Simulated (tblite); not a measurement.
**Run report: C5H11F, geometry relaxation**

The run: geometry relaxation of C5H11F (1-fluoro-2,2-dimethyl-propane), SMILES CC(C)(C)CF. Method and program: GFN2-xTB geometry optimisation, gas phase (tblite 0.8.0).

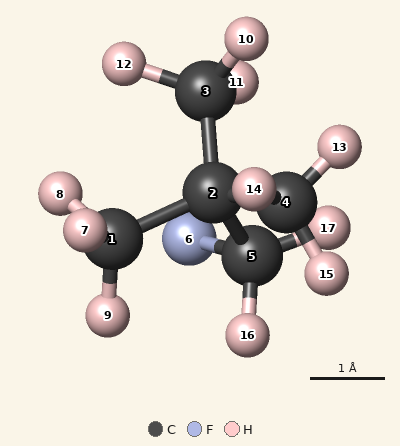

*The starting structure (ball-and-stick view, seen at a tilt; atoms are numbered from 1 in the order of the input).*

Bond lengths as drawn: C–C 1.44 to 1.53 Å, C–F 1.39 Å and C–H 1.06 to 1.17 Å.

### The input
```
{"job": {"xc": "GFN2-xTB", "basis": "xTB", "kind": "relax"}, "charge": 0, "multiplicity": 1}
C     -0.344500    -0.523100     1.382600
C      0.003000     0.078300     0.021300
C     -1.166600     0.548600    -0.684300
C      1.083300     1.145000     0.069000
C      0.586800    -1.112800    -0.717200
F     -0.456100    -2.022000    -0.854900
H     -0.341800     0.186800     2.217400
H     -1.421600    -0.834000     1.265900
H      0.216500    -1.464200     1.567800
H     -1.105700     1.636800    -0.934200
H     -1.307400    -0.009500    -1.651300
H     -2.150800     0.386400    -0.081800
H      0.956200     1.684600    -0.829500
H      0.986400     1.845400     0.908100
H      2.106200     0.729100     0.042800
H      1.404600    -1.538100    -0.072100
H      0.923700    -0.689200    -1.689000
```

The first line tells a small driver script what to run in tblite; the rest is the geometry in Å.

Machine: 1 CPU thread, shared host.

Launched with:
```bash
OMP_NUM_THREADS=1 python <driver script> task.json out
```

### Log
```
step      E/eV     max force
  0    -572.00275    4.348
  1    -572.38611    0.947
  2    -572.47126    0.721
  3    -572.56576    0.629
  4    -572.61696    0.523
  5    -572.65292    0.489
  6    -572.67831    0.474
  7    -572.70098    0.425
  8    -572.71418    0.337
  9    -572.72478    0.299
 10    -572.73590    0.313
 11    -572.75054    0.344
 12    -572.76676    0.433
 13    -572.77994    0.360
 14    -572.79001    0.241
 15    -572.79928    0.245
 16    -572.80610    0.213
 17    -572.81032    0.177
 18    -572.81326    0.178
 19    -572.81652    0.178
 20    -572.82185    0.242
 21    -572.83178    0.322
 22    -572.84992    0.482
 23    -572.86700    0.569
 24    -572.87791    0.349
 25    -572.88759    0.287
 26    -572.89592    0.243
 27    -572.90215    0.197
 28    -572.90810    0.160
 29    -572.91174    0.157
 30    -572.91429    0.120
 31    -572.91654    0.134
 32    -572.91897    0.117
 33    -572.92114    0.111
 34    -572.92273    0.109
 35    -572.92381    0.091
 36    -572.92527    0.108
 37    -572.92686    0.102
 38    -572.92834    0.122
 39    -572.92930    0.070
 40    -572.93015    0.066
 41    -572.93095    0.078
 42    -572.93165    0.072
 43    -572.93213    0.046
 44    -572.93244    0.042
 45    -572.93265    0.035
 46    -572.93285    0.036
 47    -572.93309    0.042
 48    -572.93342    0.048
 49    -572.93395    0.074
 50    -572.93483    0.100
 51    -572.93615    0.132
 52    -572.93790    0.170
 53    -572.94041    0.189
 54    -572.94457    0.192
 55    -572.95121    0.268
 56    -572.96216    0.355
 57    -572.97151    0.407
 58    -572.92783    0.720
 59    -572.97956    0.365
 60    -572.96036    0.520
 61    -572.99029    0.198
 62    -572.99054    0.250
 63    -572.99545    0.118
 64    -572.99773    0.111
 65    -573.00368    0.128
 66    -573.00596    0.102
 67    -573.00810    0.107
 68    -573.00913    0.132
 69    -573.01032    0.080
 70    -573.01196    0.063
 71    -573.01318    0.047
 72    -573.01399    0.058
 73    -573.01458    0.069
 74    -573.01600    0.099
 75    -573.01776    0.098
 76    -573.01949    0.085
 77    -573.02081    0.079
 78    -573.02204    0.075
 79    -573.02333    0.068
 80    -573.02472    0.085
 81    -573.02607    0.104
 82    -573.02741    0.090
 83    -573.02860    0.071
 84    -573.02968    0.099
 85    -573.03078    0.097
 86    -573.03216    0.111
 87    -573.03346    0.094
 88    -573.03462    0.073
 89    -573.03563    0.076
 90    -573.03693    0.080
 91    -573.03818    0.080
 92    -573.03906    0.093
 93    -573.03985    0.069
 94    -573.04065    0.060
 95    -573.04129    0.035
 96    -573.04155    0.035
 97    -573.04172    0.027
 98    -573.04181    0.021
 99    -573.04189    0.016
100    -573.04193    0.013
101    -573.04195    0.009
102    -573.04196    0.008
103    -573.04197    0.006
104    -573.04198    0.006
105    -573.04198    0.003
```

### Trajectory as extended XYZ (Å, eV, eV/Å), 12 frames, from step=0 to step=105
```
17
Properties=species:S:1:pos:R:3:forces:R:3 step=0 energy=-572.00275
C    -0.3445   -0.5231    1.3826   -1.7070  -0.5510   0.4170
C     0.0030    0.0783    0.0213    2.1290  -1.0940   2.1330
C    -1.1666    0.5486   -0.6843   -3.9100   1.1880  -1.4840
C     1.0833    1.1450    0.0690    0.7210  -0.0370   0.6120
C     0.5868   -1.1128   -0.7172    0.1690   0.2670  -0.0950
F    -0.4561   -2.0220   -0.8549    1.0870  -0.0530  -0.3920
H    -0.3418    0.1868    2.2174    0.4000  -0.3010  -0.2380
H    -1.4216   -0.8340    1.2659    0.9690  -0.0490   0.5030
H     0.2165   -1.4642    1.5678   -0.2420   1.0020   0.3600
H    -1.1057    1.6368   -0.9342   -0.2730  -0.8340   0.2020
H    -1.3074   -0.0095   -1.6513   -0.0320   0.6430   0.8250
H    -2.1508    0.3864   -0.0818    1.5500   0.4100  -1.1090
H     0.9562    1.6846   -0.8295    0.2390   0.9060  -0.9360
H     0.9864    1.8454    0.9081   -0.0110  -0.3790  -0.1710
H     2.1062    0.7291    0.0428   -0.4740   0.1080   0.3530
H     1.4046   -1.5381   -0.0721   -0.5830  -0.0780  -1.1220
H     0.9237   -0.6892   -1.6890   -0.0330  -1.1470   0.1440
17
Properties=species:S:1:pos:R:3:forces:R:3 step=9 energy=-572.72478
C    -0.3976   -0.5085    1.4218    0.0800   0.0130  -0.0420
C     0.0035    0.0526    0.0344   -0.0950   0.0050   0.0420
C    -1.2473    0.5919   -0.7117    0.1390  -0.1030   0.0620
C     1.0857    1.1522    0.0791   -0.0290  -0.1060   0.0150
C     0.6000   -1.1314   -0.7623   -0.0820   0.1610   0.0610
F    -0.3450   -2.1127   -0.9521    0.1030   0.0320  -0.0160
H    -0.3225    0.2125    2.2354   -0.0360   0.1470  -0.2580
H    -1.4206   -0.8830    1.3869    0.0920   0.0590   0.0010
H     0.2256   -1.3589    1.6921    0.1260   0.0700  -0.0040
H    -1.1682    1.6563   -0.9339    0.0420  -0.1370   0.0720
H    -1.3580    0.0527   -1.6497   -0.0990   0.0910  -0.0250
H    -2.1563    0.4399   -0.1333    0.0810   0.0070  -0.0380
H     1.0451    1.7504   -0.8311    0.0100  -0.0860   0.0320
H     0.9670    1.8296    0.9224   -0.1700  -0.1210   0.0050
H     2.0835    0.7247    0.1328    0.0270  -0.0940   0.1330
H     1.4318   -1.5956   -0.2126   -0.1110   0.0570  -0.0940
H     0.9453   -0.8246   -1.7578   -0.0780   0.0060   0.0550
17
Properties=species:S:1:pos:R:3:forces:R:3 step=19 energy=-572.81652
C    -0.3737   -0.4739    1.4124    0.0620   0.0050  -0.0310
C    -0.0166    0.0135    0.0019    0.1070   0.0880  -0.0020
C    -1.2576    0.5883   -0.7134    0.1100  -0.0410   0.0330
C     1.0699    1.0939    0.1095    0.0360   0.0190   0.0000
C     0.5865   -1.1433   -0.8108   -0.0680   0.0880   0.0340
F    -0.3206   -2.1560   -1.0039   -0.0020   0.0180  -0.0010
H    -0.3409    0.3600    2.1081   -0.1710  -0.0050   0.0480
H    -1.3622   -0.9191    1.4353   -0.0320  -0.0760  -0.0040
H     0.3357   -1.2184    1.7579    0.1050  -0.0550   0.0300
H    -1.1402    1.6558   -0.8833   -0.0650  -0.0250   0.0000
H    -1.4113    0.1015   -1.6726    0.0160   0.0130  -0.0280
H    -2.1533    0.4329   -0.1223   -0.0530   0.0190   0.0190
H     1.1295    1.6807   -0.8058    0.0600  -0.0710   0.0290
H     0.8385    1.7616    0.9370    0.0130   0.0800  -0.1160
H     2.0478    0.6542    0.2985   -0.0300  -0.0110   0.0280
H     1.4426   -1.5826   -0.2827   -0.0630  -0.0040  -0.0740
H     0.8979   -0.8009   -1.8053   -0.0250  -0.0430   0.0350
17
Properties=species:S:1:pos:R:3:forces:R:3 step=28 energy=-572.90810
C    -0.3502   -0.4752    1.4204    0.0160   0.0210  -0.1420
C    -0.0043    0.0302    0.0143   -0.0290  -0.0090  -0.1380
C    -1.2576    0.6009   -0.6836    0.0830   0.0130   0.0110
C     1.1120    1.0772    0.1240   -0.1080  -0.0600  -0.0240
C     0.5389   -1.1237   -0.8452   -0.0300   0.0280   0.0510
F    -0.4041   -2.1108   -1.0071    0.0320   0.0100   0.0180
H    -0.6079    0.3661    2.0618    0.0180  -0.0580  -0.0090
H    -1.1991   -1.1545    1.3860    0.0710  -0.0470  -0.0190
H     0.5030   -1.0006    1.8455   -0.0480   0.0320   0.0730
H    -1.1800    1.6745   -0.8294    0.0180   0.0290   0.0670
H    -1.3866    0.1405   -1.6610   -0.0420   0.0420   0.0220
H    -2.1522    0.3959   -0.1026    0.0070   0.0170  -0.0050
H     1.3609    1.4947   -0.8533   -0.0080  -0.0830   0.1230
H     0.7924    1.8875    0.7780    0.0580  -0.0370  -0.0620
H     2.0003    0.6106    0.5513   -0.0190   0.1490  -0.0560
H     1.4139   -1.5979   -0.3860   -0.0380   0.0060  -0.0060
H     0.7925   -0.7673   -1.8528    0.0190  -0.0530   0.0940
17
Properties=species:S:1:pos:R:3:forces:R:3 step=38 energy=-572.92834
C    -0.3420   -0.4895    1.4048    0.0080   0.0180  -0.0210
C     0.0000    0.0285    0.0066    0.0310   0.0340  -0.0200
C    -1.2525    0.6267   -0.6614   -0.0070   0.0280  -0.0240
C     1.1197    1.0700    0.1125   -0.0370  -0.0140  -0.0030
C     0.5214   -1.1327   -0.8498   -0.0050   0.0070   0.0210
F    -0.4357   -2.1081   -0.9963    0.0130  -0.0050  -0.0060
H    -0.7397    0.3128    2.0172   -0.0460   0.0740   0.0310
H    -1.0805   -1.2811    1.3434   -0.0830  -0.0690  -0.0210
H     0.5402   -0.8859    1.8966    0.1100  -0.0410   0.0330
H    -1.1757    1.7058   -0.7538    0.0300   0.0470   0.0450
H    -1.3959    0.2179   -1.6577    0.0110  -0.0060  -0.0310
H    -2.1450    0.4008   -0.0858   -0.0110  -0.0290   0.0160
H     1.4399    1.3986   -0.8743   -0.0210   0.0080   0.0160
H     0.7720    1.9362    0.6717    0.0040  -0.0280  -0.0180
H     1.9799    0.6536    0.6345   -0.0100   0.0080  -0.0500
H     1.3897   -1.6144   -0.3874   -0.0080   0.0030  -0.0100
H     0.7759   -0.7911   -1.8603    0.0190  -0.0350   0.0430
17
Properties=species:S:1:pos:R:3:forces:R:3 step=47 energy=-572.93309
C    -0.3467   -0.4939    1.4024    0.0130  -0.0010   0.0190
C    -0.0008    0.0264    0.0051    0.0060   0.0000   0.0170
C    -1.2485    0.6348   -0.6602   -0.0230   0.0060  -0.0060
C     1.1110    1.0749    0.1004    0.0140  -0.0190  -0.0080
C     0.5268   -1.1423   -0.8365    0.0120   0.0130   0.0040
F    -0.4274   -2.1192   -0.9908    0.0070   0.0200  -0.0050
H    -0.7342    0.3107    2.0223   -0.0060   0.0080  -0.0040
H    -1.0992   -1.2762    1.3330    0.0040   0.0050   0.0060
H     0.5348   -0.9093    1.8872    0.0030   0.0140   0.0060
H    -1.1634    1.7160   -0.7245   -0.0100   0.0170   0.0060
H    -1.3891    0.2452   -1.6647    0.0240   0.0080  -0.0230
H    -2.1427    0.4015   -0.0898   -0.0210  -0.0350  -0.0070
H     1.3948    1.4238   -0.8904   -0.0110   0.0130   0.0050
H     0.7684    1.9276    0.6830    0.0250  -0.0340  -0.0040
H     1.9946    0.6612    0.5828   -0.0130   0.0020  -0.0030
H     1.3875   -1.6189   -0.3557   -0.0050  -0.0180   0.0090
H     0.8060   -0.8141   -1.8434   -0.0170  -0.0010  -0.0120
17
Properties=species:S:1:pos:R:3:forces:R:3 step=57 energy=-572.97151
C    -0.3339   -0.4507    1.4382    0.0280   0.0040  -0.0810
C    -0.0154    0.0334    0.0210    0.3010   0.0440  -0.0450
C    -1.2433    0.6472   -0.6576   -0.1180   0.0340  -0.1360
C     1.1297    1.0509    0.0433    0.1380   0.0210   0.0660
C     0.4751   -1.1665   -0.8002    0.0430  -0.0030  -0.0440
F    -0.5296   -2.0807   -1.0011    0.0030  -0.0290   0.0180
H    -0.9084    0.2943    1.9794    0.0900   0.0820   0.0720
H    -0.9324   -1.3540    1.3753   -0.0540  -0.0840   0.0610
H     0.5865   -0.6779    1.9828   -0.1910   0.0750  -0.0570
H    -1.3403    1.7106   -0.3998   -0.0420  -0.4030  -0.0330
H    -1.1357    0.5580   -1.7468   -0.1270   0.1370   0.3110
H    -2.1494    0.1117   -0.3556    0.1970   0.1770  -0.1310
H     1.3229    1.4431   -0.9549   -0.0260  -0.0460   0.0550
H     0.8944    1.8855    0.6980   -0.1000   0.0110   0.0040
H     2.0462    0.5921    0.4174   -0.0570   0.0050  -0.0700
H     1.2867   -1.6935   -0.2853   -0.0500  -0.0160   0.0010
H     0.8189   -0.8554   -1.7935   -0.0350  -0.0100   0.0070
17
Properties=species:S:1:pos:R:3:forces:R:3 step=66 energy=-573.00596
C    -0.3400   -0.4205    1.4412    0.0000   0.0990  -0.0250
C    -0.0053    0.0216    0.0113   -0.0010   0.0100  -0.0190
C    -1.2343    0.6353   -0.6689   -0.0050  -0.0020   0.0340
C     1.1371    1.0402    0.0327   -0.0220   0.0300   0.0030
C     0.4764   -1.1877   -0.7969   -0.0370  -0.0460   0.0040
F    -0.5400   -2.0866   -1.0109   -0.0440  -0.0310   0.0130
H    -0.9032    0.3538    1.9612    0.0140  -0.0500  -0.0690
H    -0.9258   -1.3362    1.4325   -0.0600   0.0400  -0.0260
H     0.5735   -0.6028    2.0010    0.0490  -0.0560   0.0150
H    -1.4239    1.6283   -0.2655   -0.0270  -0.0400  -0.0060
H    -1.0751    0.7210   -1.7440   -0.0030   0.0240   0.0870
H    -2.1155    0.0187   -0.5024    0.0620  -0.0140  -0.0260
H     1.2633    1.4931   -0.9483    0.0180   0.0000   0.0080
H     0.9163    1.8271    0.7507    0.0370  -0.0060  -0.0280
H     2.0741    0.5611    0.3123   -0.0270   0.0460   0.0370
H     1.2589   -1.7329   -0.2584    0.0360   0.0120  -0.0410
H     0.8355   -0.8855   -1.7873    0.0100  -0.0180   0.0380
17
Properties=species:S:1:pos:R:3:forces:R:3 step=76 energy=-573.01949
C    -0.3382   -0.4038    1.4352    0.0260   0.0410  -0.0130
C     0.0110    0.0249    0.0083   -0.0070   0.0480  -0.0020
C    -1.2280    0.6236   -0.6578   -0.0240   0.0120  -0.0470
C     1.1465    1.0517    0.0221    0.0360  -0.0020   0.0240
C     0.4696   -1.2023   -0.7915   -0.0020   0.0280   0.0190
F    -0.5607   -2.0937   -0.9743   -0.0140   0.0090   0.0050
H    -0.8720    0.3981    1.9404    0.0110  -0.0460   0.0370
H    -0.9709   -1.2869    1.4082   -0.0450   0.0100   0.0500
H     0.5596   -0.6340    2.0045    0.0130  -0.0290  -0.0160
H    -1.5215    1.5510   -0.1737    0.0280   0.0020   0.0640
H    -1.0333    0.8354   -1.7049    0.0110   0.0110  -0.0840
H    -2.0563   -0.0756   -0.5978   -0.0510  -0.0300  -0.0180
H     1.2632    1.5181   -0.9544    0.0110  -0.0530   0.0150
H     0.9420    1.8336    0.7501   -0.0640  -0.0100  -0.0320
H     2.0880    0.5805    0.2963    0.0170  -0.0160  -0.0090
H     1.2529   -1.7509   -0.2603    0.0660   0.0170   0.0050
H     0.8202   -0.9216   -1.7901   -0.0100   0.0070   0.0020
17
Properties=species:S:1:pos:R:3:forces:R:3 step=85 energy=-573.03078
C    -0.3392   -0.4072    1.4249    0.0140   0.0270  -0.0090
C     0.0155    0.0276    0.0012   -0.0480   0.0650   0.0050
C    -1.2314    0.6154   -0.6616   -0.0690   0.0420  -0.0530
C     1.1460    1.0566    0.0341    0.0350   0.0200   0.0160
C     0.4798   -1.1933   -0.8011   -0.0120   0.0440   0.0280
F    -0.5369   -2.1110   -0.9178    0.0630  -0.0460  -0.0190
H    -0.7681    0.4252    1.9782    0.0060  -0.0070  -0.0070
H    -1.0684   -1.2120    1.3914    0.0010  -0.0310   0.0460
H     0.5444   -0.7525    1.9546    0.0290  -0.0430   0.0190
H    -1.5321    1.5375   -0.1667    0.0370  -0.0480  -0.0130
H    -1.0542    0.8294   -1.7151    0.0240   0.0110   0.0560
H    -2.0511   -0.0970   -0.5906    0.0040   0.0380  -0.0460
H     1.3385    1.4693   -0.9553   -0.0380  -0.0470   0.0370
H     0.8802    1.8719    0.7036   -0.0020   0.0110  -0.0520
H     2.0659    0.6058    0.4024   -0.0080  -0.0050  -0.0110
H     1.3115   -1.7018   -0.3019   -0.0180  -0.0250  -0.0150
H     0.7718   -0.9158   -1.8199   -0.0170  -0.0060   0.0170
17
Properties=species:S:1:pos:R:3:forces:R:3 step=95 energy=-573.04129
C    -0.3360   -0.4136    1.4306    0.0000   0.0050  -0.0120
C     0.0050    0.0266    0.0055    0.0080  -0.0020  -0.0220
C    -1.2361    0.6238   -0.6619    0.0300   0.0160  -0.0090
C     1.1400    1.0537    0.0316   -0.0190  -0.0290   0.0040
C     0.4768   -1.1902   -0.8006   -0.0090   0.0040   0.0040
F    -0.5040   -2.1509   -0.8710    0.0040  -0.0030   0.0060
H    -0.7095    0.4300    2.0054   -0.0030  -0.0030   0.0110
H    -1.1004   -1.1872    1.4122    0.0140   0.0100   0.0060
H     0.5461   -0.8090    1.9292    0.0000  -0.0110   0.0150
H    -1.5824    1.4880   -0.1010   -0.0140   0.0130  -0.0100
H    -1.0161    0.9357   -1.6812    0.0190   0.0140   0.0210
H    -2.0363   -0.1107   -0.6961   -0.0070  -0.0210   0.0090
H     1.3970    1.3749   -0.9754   -0.0080  -0.0070  -0.0040
H     0.8412    1.9277    0.6045   -0.0210  -0.0010  -0.0050
H     2.0286    0.6312    0.4954    0.0100  -0.0050  -0.0080
H     1.3453   -1.6677   -0.3330   -0.0180   0.0220  -0.0160
H     0.7128   -0.9141   -1.8338    0.0160  -0.0020   0.0100
17
Properties=species:S:1:pos:R:3:forces:R:3 step=105 energy=-573.04198
C    -0.3352   -0.4132    1.4325    0.0010   0.0000   0.0000
C     0.0039    0.0257    0.0065   -0.0010  -0.0020  -0.0010
C    -1.2347    0.6259   -0.6617   -0.0010   0.0000  -0.0010
C     1.1382    1.0516    0.0283   -0.0020  -0.0020   0.0000
C     0.4751   -1.1908   -0.7990   -0.0010  -0.0020  -0.0010
F    -0.5005   -2.1569   -0.8621   -0.0020  -0.0020   0.0020
H    -0.6976    0.4323    2.0119    0.0000   0.0010   0.0020
H    -1.1074   -1.1785    1.4169    0.0010  -0.0010  -0.0020
H     0.5439   -0.8200    1.9278    0.0010   0.0000   0.0020
H    -1.6004    1.4740   -0.0879    0.0010  -0.0010  -0.0010
H    -1.0007    0.9654   -1.6686   -0.0010   0.0010  -0.0010
H    -2.0259   -0.1173   -0.7235    0.0010   0.0000  -0.0010
H     1.3958    1.3644   -0.9812   -0.0010   0.0000   0.0000
H     0.8341    1.9297    0.5923    0.0010   0.0010   0.0010
H     2.0272    0.6340    0.4959    0.0020   0.0020   0.0010
H     1.3482   -1.6610   -0.3343    0.0000   0.0000   0.0000
H     0.7080   -0.9172   -1.8334    0.0000   0.0030   0.0000
```

### Summary

- outcome: converged
- total energy: −573.0420 eV
- wall time: 0.78 s
- peak memory: 0.18 GiB

Hardware used: one thread of Arm Neoverse N1. The machine was shared with other jobs.
